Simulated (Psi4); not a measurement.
# HSClO2 (SMILES O=[SH](=O)Cl) at revPBE/6-311+G(d,p)

What is the vertical singlet–triplet gap of HSClO2 at revPBE/6-311+G**? 

Program for the calculation: Psi4 1.11.

1 further run of the same task is left out (set aside as unsound or not needed).

## (1) The structure to begin with

HSClO2: 5 atoms, total charge 0, spin state singlet. As SMILES, `O=[SH](=O)Cl`. The coordinates come from a GFN2-xTB relaxation.

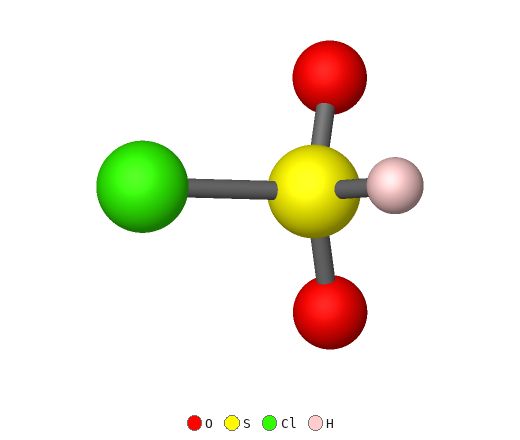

The structure, seen from a chosen angle (oxygen red, sulfur yellow, chlorine green, hydrogen pink).

## (2) Energy and forces at revPBE/6-311+G(d,p)

clho2s.inp reads:

```
memory 1600 MB

molecule mol {
  0 1
  O      0.28056764    -2.00380889     2.01601652
  S      0.29120680    -0.19673939     0.03214424
  O      1.66405503    -0.63273700    -2.23225788
  Cl    -3.34523098     0.72782802    -0.85716087
  H      1.10940152     2.10545726     1.04127689
  units bohr
  symmetry c1
}

set basis 6-311+G**
set puream true
set e_convergence 1e-09
set d_convergence 1e-08
set scf_type pk
set dft_radial_points 99
set dft_spherical_points 590

e, wfn = gradient("revpbe", return_wfn=True)
oeprop(wfn, "LOWDIN_CHARGES", "DIPOLE", "QUADRUPOLE")
print_variables()
```

Command:

```sh
$ psi4 -n 1 clho2s.inp clho2s.out
```

clho2s.out:

```text
[...]
  Running in c1 symmetry.
[...]
  Nuclear repulsion =  243.413550064787501
[...]
  Multiplicity = 1
[...]
  Nalpha       = 25
  Nbeta        = 25
[...]
    Number of basis functions: 110
[...]
   @RKS iter   1: -1008.85570049217961    7.58587e-01   9.52947e-03 ADIIS/DIIS
[...]
   @RKS iter  13: -1009.22907407872117   -6.13909e-12   5.90949e-09 DIIS
[...]
    Orbital Energies [Eh]
    ---------------------
    Doubly Occupied:
       1A   -100.749096     2A    -88.299646     3A    -18.805010
       4A    -18.804895     5A     -9.230959     6A     -7.903593
       7A     -7.052431     8A     -7.040787     9A     -7.040182
      10A     -5.919185    11A     -5.917260    12A     -5.915996
      13A     -1.096446    14A     -0.991604    15A     -0.820629
      16A     -0.641756    17A     -0.526856    18A     -0.483887
      19A     -0.452441    20A     -0.354986    21A     -0.353941
      22A     -0.329643    23A     -0.327659    24A     -0.322956
      25A     -0.297440
[...]
  @RKS Final Energy: -1009.22907407872117
   => Energetics <=
    Nuclear Repulsion Energy =            243.4135500647875006
    One-Electron Energy =               -1875.0117724298474968
    Two-Electron Energy =                 693.7604714724978976
    DFT Exchange-Correlation Energy =     -71.3913231861591839
    Empirical Dispersion Energy =           0.0000000000000000
    VV10 Nonlocal Energy =                  0.0000000000000000
    Total Energy =                      -1009.2290740787211689
[...]
  -Total Gradient:
     Atom            X                  Y                   Z
    ------   -----------------  -----------------  -----------------
       1        0.005616249653     0.036474194497    -0.045439810603
       2       -0.006731334069    -0.037432301535    -0.014022287351
       3       -0.026189995961     0.005016358211     0.051974595179
       4        0.021037883656    -0.007220525582     0.004452936632
       5        0.006325689985     0.003166252336     0.003053052427
[...]
 Multipole Moments:
 ------------------------------------------------------------------------------------
     Multipole            Electronic (a.u.)      Nuclear  (a.u.)        Total (a.u.)
 ------------------------------------------------------------------------------------
 L = 1.  Multiply by 2.5417464519 to convert [e a0] to [Debye]
 Dipole X            :         -2.2605281            2.2030738           -0.0574543
 Dipole Y            :          0.2286193            0.6888796            0.9174989
 Dipole Z            :         -0.6631107            0.9413303            0.2782196
 Magnitude           :                                                    0.9604746
 L = 2.  Multiply by 1.3450342976 to convert [e a0^2] to [Debye ang]
 Quadrupole XX       :       -217.6716141          190.4403078          -27.2313063
 Quadrupole XY       :         61.4795224          -59.8014445            1.6780780
[...]
```

Wall time 12 s (1 thread of AMD EPYC 9R45 (Zen 5), shared host); peak memory 0.53 GiB.

## (3) The triplet, same level

clho2s.inp reads:

```
memory 1.6 GB

molecule {
  0 3
  O      0.148470    -1.060370     1.066830
  S      0.154100    -0.104110     0.017010
  O      0.880580    -0.334830    -1.181260
  Cl    -1.770220     0.385150    -0.453590
  H      0.587070     1.114160     0.551020
  symmetry c1
}

set basis 6-311+G**
set reference uks
set puream true
set e_convergence 1e-09
set d_convergence 1e-08
set scf_type pk
set dft_radial_points 99
set dft_spherical_points 590
set maxiter 200

e_tot, wfn = gradient("revpbe", return_wfn=True)
oeprop(wfn, "WIBERG_LOWDIN_INDICES", "MULLIKEN_CHARGES", "QUADRUPOLE")
```

Command:

```sh
$ psi4 clho2s.inp clho2s.out -n 1
```

clho2s.out:

```text
[...]
  Running in c1 symmetry.
[...]
  Nuclear repulsion =  243.413549884226597
[...]
  Multiplicity = 3
[...]
  Nalpha       = 26
  Nbeta        = 24
[...]
    Number of basis functions: 110
[...]
   @UKS iter   1: -1008.60303128490204    1.01126e+00   9.88334e-03 DIIS/ADIIS
[...]
   @UKS iter  15: -1009.05077266031708   -5.91172e-12   6.00199e-09 DIIS
[...]
   @S^2 Observed:                2.003479148E+00
[...]
  @UKS Final Energy: -1009.05077266031708
   => Energetics <=
    Nuclear Repulsion Energy =            243.4135498842265974
    One-Electron Energy =               -1874.9811173235268598
    Two-Electron Energy =                 693.9317341211237817
    DFT Exchange-Correlation Energy =     -71.4149393421404994
    Empirical Dispersion Energy =           0.0000000000000000
    VV10 Nonlocal Energy =                  0.0000000000000000
    Total Energy =                      -1009.0507726603170795
[...]
  -Total Gradient:
     Atom            X                  Y                   Z
    ------   -----------------  -----------------  -----------------
       1       -0.013376555374     0.087747712272    -0.085022989858
       2       -0.031658766131    -0.083662527492    -0.037475907304
       3       -0.071930801093     0.029578015410     0.095080006323
       4        0.134060252745    -0.028777855229     0.034555316041
       5       -0.017034637665    -0.004881213091    -0.007117559265
[...]
 Multipole Moments:
 ------------------------------------------------------------------------------------
     Multipole            Electronic (a.u.)      Nuclear  (a.u.)        Total (a.u.)
 ------------------------------------------------------------------------------------
 L = 1.  Multiply by 2.5417464519 to convert [e a0] to [Debye]
 Dipole X            :         -2.2405504            2.2030738           -0.0374766
 Dipole Y            :         -0.1283310            0.6888796            0.5605486
 Dipole Z            :         -0.7726071            0.9413303            0.1687231
 Magnitude           :                                                    0.5865891
 L = 2.  Multiply by 1.3450342976 to convert [e a0^2] to [Debye ang]
 Quadrupole XX       :       -219.3635616          190.4403078          -28.9232538
 Quadrupole XY       :         61.0623201          -59.8014443            1.2608759
[...]
  Mulliken Charges: (a.u.)
   Center  Symbol    Alpha    Beta     Spin     Total
       1     O     4.25581  3.90221  0.35360 -0.15802
       2     S     8.00220  7.76259  0.23961  0.23520
       3     O     4.25611  3.90181  0.35431 -0.15792
       4    CL     8.91146  7.99863  0.91283  0.08991
       5     H     0.57441  0.43477  0.13965 -0.00918
   Total alpha = 26.00000, Total beta = 24.00000, Total charge = -0.00000
  Wiberg Bond Indices using Orthogonal Lowdin Orbitals:
  Total Bond Index:
[...]
```

It took 19 s on 1 thread of AMD EPYC 9R45 (Zen 5), shared host; peak memory 0.53 GiB.

## (4) What came out

At revPBE/6-311+G**:

| quantity | value |
| --- | --- |
| singlet: total energy | -1009.22907 Eh |
| singlet: dipole moment | 2.44 D |
| singlet: HOMO energy | -8.09 eV |
| singlet: LUMO energy | -3.19 eV |
| singlet: HOMO–LUMO gap | 4.91 eV |
| singlet: largest force on an atom | 3.010 eV/Å |
| triplet: total energy | -1009.05077 Eh |
| triplet: dipole moment | 1.49 D |
| triplet: HOMO energy (highest over α and β) | -3.34 eV |
| triplet: ⟨S²⟩ | 2.003 |
| triplet: largest force on an atom | 7.271 eV/Å |
| vertical energy of the triplet above the singlet | 4.852 eV |

In words: At this shape the triplet lies 4.85 eV (112 kcal/mol) above the singlet. The largest force (singlet) is 3.01 eV/Å: the shape isn't a stationary point for this species at this level.
